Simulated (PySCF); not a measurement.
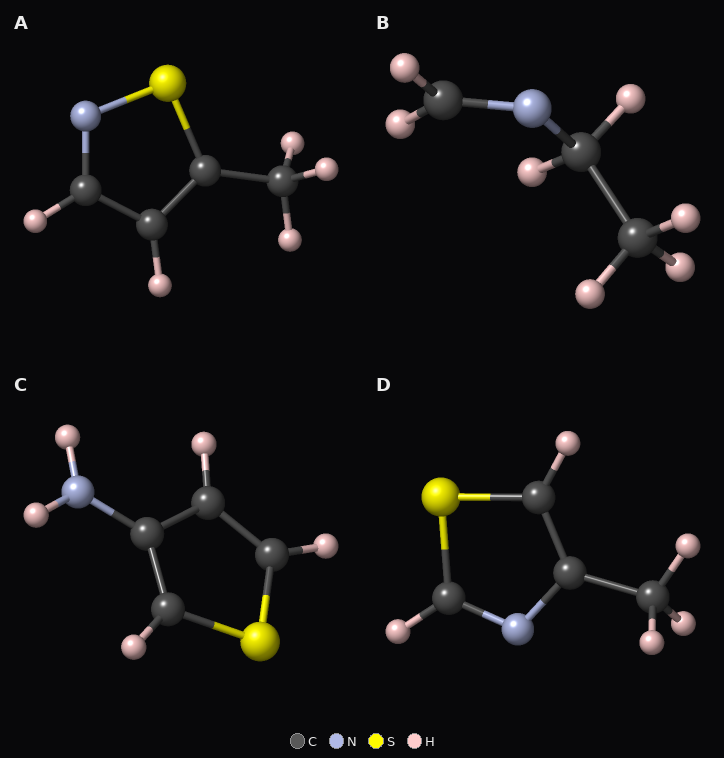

The picture comes from a calculation with PySCF.

```xyz
11
charge 0, multiplicity 1
N     1.7923   -0.1759    0.2551
C     0.4720    0.0767   -0.0131
C    -0.5905   -0.7663    0.4569
C    -1.8274   -0.3264    0.0716
S    -1.7362    1.1061   -0.8604
C    -0.0161    1.1392   -0.7475
H     2.0591   -0.9779    0.7997
H     2.5176    0.4314   -0.0869
H    -0.4289   -1.6630    1.0580
H    -2.7922   -0.7799    0.2940
H     0.5518    1.9353   -1.2255
```

Which picture belongs to the input above?

C. The file holds C4H5NS, `Nc1ccsc1`.

Time and hardware: 4 timed runs behind this (inputs of 11 atoms) needed 16 to 51 s of wall time each, on one thread (processor not recorded).
